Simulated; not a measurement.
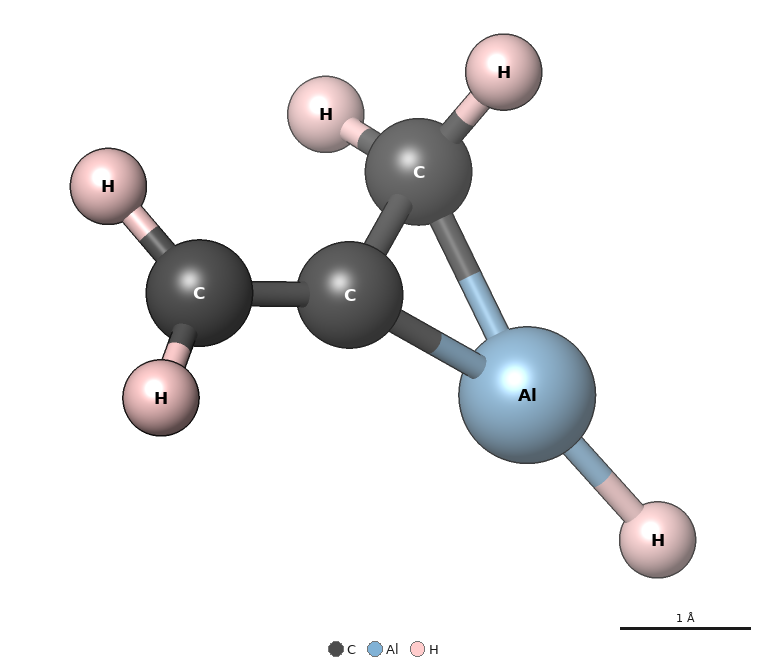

Depth is shown by fading: the farther an atom, the more it takes the colour of the background. The computed structure is the end point of a PBE0-D4/def2-TZVP optimisation. No frequency run is at hand to confirm it as a minimum. Masses are those of the most abundant isotopes; constants are for the rigid equilibrium geometry.

What kind of rotor is it, and what are its rotational constants in cm⁻¹?

Answer. An asymmetric top (C1): A = 0.473, B = 0.153, C = 0.119 cm⁻¹. Ray's parameter κ is −0.81, nearer the prolate limit.

Run time: a run of the PBE0-D4/def2-TZVP calculation behind this took 26 s of wall time on 2 threads of Intel Xeon Platinum 8488C. Shared host; development build.
